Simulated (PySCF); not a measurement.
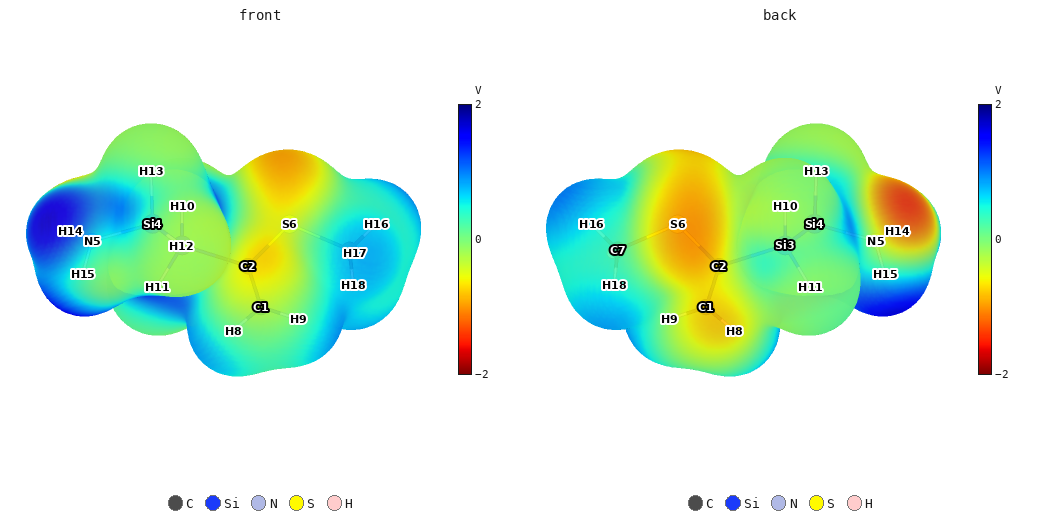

*C₃H₁₁NSSi₂ (SMILES C=C([SiH2][SiH2]N)SC). The electrostatic potential painted on the density surface at 0.002 e/bohr³, seen from the front and from behind; red is negative and blue positive.*

Geometry: GFN2-xTB.

Theory: PBE0/pcSseg-1, SCF density, gas phase, non-relativistic (PySCF 2.14.0).

```xyz
18

C    -1.1011    1.0874    0.0808
C    -0.9049   -0.1442   -0.3725
Si    0.7397   -0.7307   -1.1135
Si    2.3293   -0.8076    0.5577
N     3.8063   -0.3573   -0.2116
S    -2.1071   -1.4275   -0.3074
C    -3.5479   -0.6684    0.5010
H    -0.3086    1.8143    0.0069
H    -2.0179    1.4396    0.5245
H     0.4647   -2.0097   -1.7753
H     1.0249    0.2354   -2.1914
H     1.9817    0.0368    1.7227
H     2.6228   -2.1344    1.1085
H     4.6711   -0.4247    0.3003
H     3.8279    0.4590   -0.8009
H    -4.2990   -1.4496    0.5625
H    -3.2738   -0.3337    1.4975
H    -3.9170    0.1569   -0.1013
```

Q: Which sites attract a positive test charge, and which a negative one?

A: A positive charge is drawn to the negative regions and a negative charge to the positive ones. The most negative region (about −1.3 V, or −30 kcal/mol for a unit charge) lies over N5, the most positive (about +1.6 V, or +37 kcal/mol for a unit charge) over H14 and H15. N5 is a likely acceptor of a hydrogen bond.

Run time: the PBE0/pcSseg-1 NMR shielding run behind this (18 atoms in its input) took 2 min on one thread of Intel Xeon at 2.5 GHz, with a peak memory of 0.86 GiB. The host was shared with other jobs.
